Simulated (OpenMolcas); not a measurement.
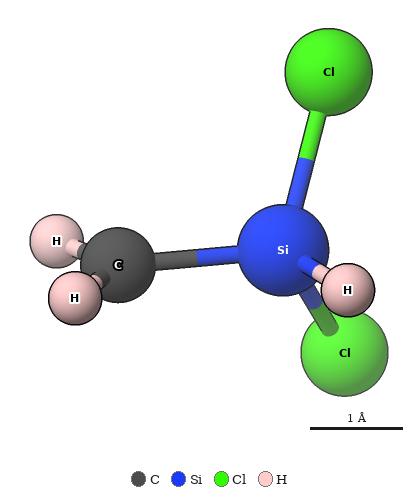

**Figure 1.** The input geometry (ball-and-stick view, seen at a tilt). Bond lengths as drawn: Cl–Si 2.05 Å, C–H 1.08 to 1.09 Å, C–Si 1.82 Å and H–Si 1.48 Å.

# Single-point calculation of CH3Cl2Si (part 1 of 3)

- system: CH3Cl2Si, multiplicity 2, SMILES [CH2][SiH](Cl)Cl
- method: HF/ANO-RCC-MB, ROHF, DKH2 (OpenMolcas 26.06)

The geometry comes from this level: PBE0-D4/def2-TZVP.

**Log**
```
--- Start Module: gateway ---

                                              &GATEWAY

                       available to each process: 1.9 GB of memory, 1 thread

++    Symmetry information:
      ---------------------

                    Character Table for C1

                             E
                    a        1  x, y, xy, Rz, z, xz, Ry, yz, Rx, I
--

++    Basis set information:
      ----------------------

      Basis set label: C.ANO-RCC...2S1P.

      Electronic valence basis set:
      ------------------
      Associated Effective Charge   6.000000 au
      Associated Actual Charge      6.000000 au
      Nuclear Model: Point charge

      Shell  nPrim  nBasis  Cartesian Spherical Contaminant
         s      14       2        X
         p       9       1        X

      Basis set label: SI.ANO-RCC...3S2P.

      Electronic valence basis set:
      ------------------
      Associated Effective Charge  14.000000 au
      Associated Actual Charge     14.000000 au
      Nuclear Model: Point charge

      Shell  nPrim  nBasis  Cartesian Spherical Contaminant
         s      17       3        X
         p      12       2        X

      Basis set label: CL.ANO-RCC...3S2P.

      Electronic valence basis set:
      ------------------
      Associated Effective Charge  17.000000 au
      Associated Actual Charge     17.000000 au
      Nuclear Model: Point charge

      Shell  nPrim  nBasis  Cartesian Spherical Contaminant
         s      17       3        X
         p      12       2        X

      Basis set label: H.ANO-RCC...1S.

      Electronic valence basis set:
      ------------------
      Associated Effective Charge   1.000000 au
      Associated Actual Charge      1.000000 au
      Nuclear Model: Point charge

      Shell  nPrim  nBasis  Cartesian Spherical Contaminant
         s       8       1        X
--

++    Molecular structure info:
      -------------------------

                    ************************************************
                    **** Cartesian Coordinates / bohr, angstrom ****
                    ************************************************

     Center  Label                x              y              z                     x              y              z
        1      C1              -1.309013       1.686770       0.373221             -0.692700       0.892600       0.197500
        2      SI2              0.881179      -0.943918      -0.007370              0.466300      -0.499500      -0.003900
        3      CL3              3.011845      -0.444842      -3.201763              1.593800      -0.235400      -1.694300
        4      CL4             -1.084703      -4.256608      -0.395331             -0.574000      -2.252500      -0.209200
        5      H5              -2.735757       2.130099      -1.030846             -1.447700       1.127200      -0.545500
        6      H6              -1.263849       2.911312       2.017283             -0.668800       1.540600       1.067500
        7      H7               2.616326      -1.211314       2.158067              1.384500      -0.641000       1.142000

                    ***************************************
                    *    InterNuclear Distances / bohr    *
                    ***************************************

               1 C1            2 SI2           3 CL3           4 CL4           5 H5            6 H6
    1 C1       0.000000
    2 SI2      3.444171        0.000000
    3 CL3      5.999508        3.872075        0.000000
    4 CL4      5.997060        3.871579        6.259979        0.000000
    5 H5       2.050254        4.855853        6.661691        6.627208        0.000000
    6 H6       2.050484        4.854190        7.535500        7.565175        3.473887        0.000000
    7 H7       5.195465        2.787715        5.428784        5.430586        7.069582        5.663182

               7 H7
    7 H7       0.000000

                    *******************************************
                    *    InterNuclear Distances / angstrom    *
                    *******************************************

               1 C1            2 SI2           3 CL3           4 CL4           5 H5            6 H6
    1 C1       0.000000
    2 SI2      1.822577        0.000000
    3 CL3      3.174803        2.049014        0.000000
    4 CL4      3.173507        2.048751        3.312638        0.000000
    5 H5       1.084948        2.569607        3.525215        3.506968        0.000000
    6 H6       1.085069        2.568727        3.987615        4.003318        1.838302        0.000000
    7 H7       2.749322        1.475195        2.872789        2.873742        3.741062        2.996827

               7 H7
    7 H7       0.000000

                    **************************************
                    *    Valence Bond Angles / degree    *
                    **************************************
                          Atom centers                 Phi
                      5 H5       1 C1       6 H6       115.80
--

            Nuclear Potential Energy            261.78914372 au

--- Stop Module: gateway /rc=_RC_ALL_IS_WELL_ ---

--- Start Module: seward ---

                                              &SEWARD

                       available to each process: 1.9 GB of memory, 1 thread

               SEWARD will generate:
                  Multipole Moment integrals up to order  2
                  Kinetic Energy integrals
                  Nuclear Attraction integrals (point charge)
                  One-Electron Hamiltonian integrals
                  Velocity integrals
                  Relativistic Douglas-Kroll-Hess integrals:
                    - Parametrization         : EXP
                    - DKH order of Hamiltonian: 2
                    - DKH order of Properties : 0
                         - multipole moment operators
                         - electric potential operators
                         - contact operators
                  Orbital angular momentum around (  0.6636  -1.4761  -1.0479 )
                  Velocity quadrupole around (  0.6636  -1.4761  -1.0479 )
                  Atomic mean-field integrals
                  Two-Electron Repulsion integrals

                   Integrals are discarded if absolute value <: 1.00E-14
                   Integral cutoff threshold is set to       <: 1.00E-16

            Nuclear Potential Energy            261.78914372 au

      Basis set specifications :
      Symmetry species         a
      Basis functions           35

--- Stop Module: seward /rc=_RC_ALL_IS_WELL_ ---
--- Module seward spent 3 seconds ---

--- Start Module: scf ---

                                                &SCF

                       available to each process: 1.9 GB of memory, 1 thread

++    Input section:
      --------------

      Header of the integral files:

      Cartesian coordinates in angstrom:
      -----------------------------------------------------
      No.  Label        X            Y            Z
      -----------------------------------------------------
       1   C1        -0.69270000   0.89260000   0.19750000
       2   SI2        0.46630000  -0.49950000  -0.00390000
       3   CL3        1.59380000  -0.23540000  -1.69430000
       4   CL4       -0.57400000  -2.25250000  -0.20920000
       5   H5        -1.44770000   1.12720000  -0.54550000
       6   H6        -0.66880000   1.54060000   1.06750000
       7   H7         1.38450000  -0.64100000   1.14200000
      -----------------------------------------------------
      Nuclear repulsion energy =  261.78914372
--

++    Orbital specifications:
      -----------------------

      Symmetry species               1
                                     a
      Frozen orbitals                0
      Occupied orbitals alpha       29
      Occupied orbitals beta        28
      Secondary orbitals alpha       6
      Secondary orbitals beta        7
      Deleted orbitals               0
      Total number of orbitals      35
      Number of basis functions     35
--

      Molecular charge                           0.000

++    Optimization specifications:
      ----------------------------

      SCF Algorithm: Conventional USCF
      D(i)-D(i-1) density differences are used
      Number of density matrices in core                 5
      Maximum number of NDDO SCF iterations            400
      Maximum number of HF SCF iterations              400
      Threshold for SCF energy change             1.00E-09
      Threshold for density matrix                1.00E-04
      Threshold for Fock matrix                   1.50E-04
      Threshold for linear dependence             1.00E-09
      Threshold at which DIIS is turned on        1.50E-01
      Maximum depth in the DIIS procedure                5
      Maximum depth in the BFGS Hessian update          30
      Threshold at which QNR/C2DIIS is turned on  7.50E-02
      Threshold for Norm(delta) (QNR/C2DIIS)      1.00E-03
      All orbitals punched on: UHFORB
--

      Input vectors read from INPORB
      Orbital file label: *Guess orbitals

++ Convergence information
                               UHF SCF        iterations: Energy and convergence statistics

Iter     Tot. SCF        One-elec.       Two-elec.     Energy      Max Dij or  Max Fij      DNorm      TNorm      AccCon     Time
         Energy          Energy          Energy        Change      Delta Norm                                                in Sec.

 The total and one-electron energies are shifted by a value of      1000. a.u.

   1  -250.702064291 -1244.114991712   731.623783700   0.00E+00    3.01E-01*   1.22E-01*    1.05E+01   1.55E+02   None         0.
   2  -250.833505675 -1247.021909100   734.399259704  -1.31E-01*   7.76E-02*   2.95E-02*    1.34E+00   1.55E+02   EDIIS        0.
   3  -250.841644536 -1247.348794453   734.718006197  -8.14E-03*   1.95E-02*   1.28E-02*    3.15E-01   1.56E+02   c2DIIS       0.
   4  -250.842886628 -1247.383710073   734.751679724  -1.24E-03*   2.18E-02*   4.08E-03*    9.97E-02   1.56E+02   QNRc2DIIS    0.
   5  -250.843041238 -1247.387860766   734.755675808  -1.55E-04*   3.15E-02*   2.13E-03*    4.63E-02   1.56E+02   QNRc2DIIS    0.
   6  -250.843130812 -1247.384578471   734.752303939  -8.96E-05*   3.54E-03*   3.34E-04*    6.64E-02   1.56E+02   QNRc2DIIS    0.
   7  -250.843133253 -1247.385203726   734.752926752  -2.44E-06*   1.79E-03*   1.34E-04     7.54E-03   1.56E+02   QNRc2DIIS    0.
   8  -250.843133584 -1247.385223183   734.752945879  -3.30E-07*   3.03E-04    2.63E-05     3.78E-03   1.56E+02   QNRc2DIIS    0.
   9  -250.843133593 -1247.385108126   734.752830812  -9.45E-09*   5.14E-05    3.52E-06     6.86E-04   1.56E+02   QNRc2DIIS    0.
  10  -250.843133593 -1247.385125908   734.752848594  -3.04E-10    1.10E-05    9.26E-07     1.15E-04   1.56E+02   QNRc2DIIS    0.

       Convergence after  10 Iterations
--

 *****************************************************************************************************************************
 *                                             SCF/KS-DFT Program, Final results                                             *
 *                                                       Final Results                                                       *
 *****************************************************************************************************************************

::    Total SCF energy                              -1250.8431335935
      One-electron energy                           -2247.3851259082
      Two-electron energy                             734.7528485941
      Nuclear repulsion energy                        261.7891437206
      Kinetic energy (interpolated)                  1272.9266072994
      Virial theorem                                    0.9826514164
      Total spin, S(S+1)                                0.7635814945
      Total spin, S                                     0.5067678454
      Max non-diagonal density matrix element           0.0000047936
      Max non-diagonal Fock matrix element              0.0000005035

      No orbitals printed

++    Static properties:
      ------------------

      LoProp Charges per center

                   C1       SI2      CL3      CL4      H5       H6       H7
      Nuclear      6.0000  14.0000  17.0000  17.0000   1.0000   1.0000   1.0000
      Electronic  -6.3750 -13.3044 -17.2485 -17.2483  -0.8829  -0.8837  -1.0571

      Total       -0.3750   0.6956  -0.2485  -0.2483   0.1171   0.1163  -0.0571
--

      No orbitals printed

++    Molecular charges:
      ------------------

      Mulliken charges per centre
      ---------------------------

                            C1                      SI2                     CL3                     CL4                     H5                      H6
                     alpha        beta       alpha        beta       alpha        beta       alpha        beta       alpha        beta       alpha        beta
      Total        3.8764      2.6477      6.5011      6.6071      8.6822      8.6539      8.6812      8.6548      0.3723      0.4595      0.3740      0.4615
      Total              6.5242                 13.1082                 17.3360                 17.3360                  0.8318                  0.8355

      Charge           -0.5242                  0.8918                 -0.3360                 -0.3360                  0.1682                  0.1645

                            H7
                     alpha        beta
      Total        0.5127      0.5156
      Total              1.0283

      Charge           -0.0283

      Total electronic charge=   57.000000

      Total            charge=   -0.000000
--

++    Static properties:
      ------------------

      LoProp Charges per center

                   C1       SI2      CL3      CL4      H5       H6       H7
      Nuclear      6.0000  14.0000  17.0000  17.0000   1.0000   1.0000   1.0000
      Electronic  -6.3750 -13.3044 -17.2485 -17.2483  -0.8829  -0.8837  -1.0571

      Total       -0.3750   0.6956  -0.2485  -0.2483   0.1171   0.1163  -0.0571
--
```

Run time: the OpenMolcas run behind this (7 atoms in its input) took 7.5 s on one thread of AMD EPYC 7R43 (Zen 3). Launch command: `pymolcas step1.input > step1.log`. The host was shared with other jobs.
